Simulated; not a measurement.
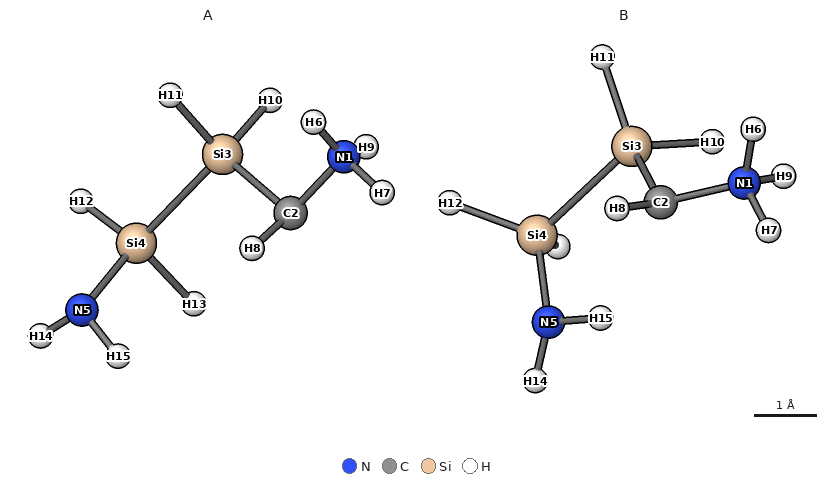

Two geometries of CH10N2Si2, drawn at one scale. One is the start of a relaxation, the other its converged end. A ball-and-stick model, seen from a free direction.

Method: RKS PBE-D4/def2-SVP. Settings: no spin polarisation; force threshold 0.02 eV/Å; at most 50 steps.

Question: Which geometry has the lower energy?

Answer: Structure B is the relaxed one. The run was meant to prepare an end point of a later path (hydrogen shift) calculation, from a guessed geometry; whether the relaxed structure still is that end point isn't judged here. Over 21 accepted moves (22 points after the start) the energy falls by 1.619 eV. Largest force component: 2.7 eV/Å at the start, 0.013 eV/Å at the end. The line search rejected the trial step at point 4 of the run, counted from 0. H14 moves most after the best rigid fit: 1.49 Å. By element the largest moves are H 1.49 Å, N 0.85 Å, C 0.80 Å, Si 0.29 Å. Some distances before and after: Si4–H12 1.444 → 1.514 Å, Si4–H13 1.580 → 1.520 Å, Si4–N5 1.694 → 1.744 Å, N5–H14 0.973 → 1.021 Å. Among the angles between lasting bonds that change: H6–N1–H9 135.2° → 104.8°, C2–N1–H9 81.6° → 107.9°, Si3–Si4–N5 115.8° → 99.5°. Among other motions, groups turn about Si3–Si4 by about 75°. Cost: 49 s on 2 threads of AMD EPYC 7R43 64-Core Processor (Zen 3), on a shared host, peak memory 0.18 GiB.
